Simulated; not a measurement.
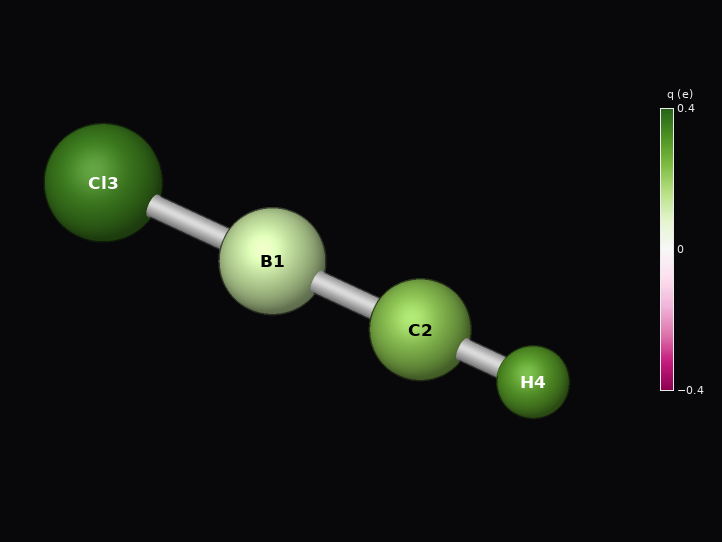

Atoms are coloured by their Mulliken charges. State: charge +1, singlet. The computed structure is the end point of a PBE0-D4/def2-TZVP optimisation. No frequency run is at hand to confirm it as a minimum. Method: RKS PBE0-D4/def2-TZVP.

List the Mulliken charges.

```tsv
atom	value (e)
B1	0.13
C2	0.22
Cl3	0.35
H4	0.30
```

Mulliken values depend strongly on the basis set and can even reverse the polarity of a bond.

The PBE0-D4/def2-TZVP run behind this (4 atoms in its input) took 45 s (wall time) on 2 threads of Arm Neoverse V1. The host was shared with other jobs. The program was a development build.
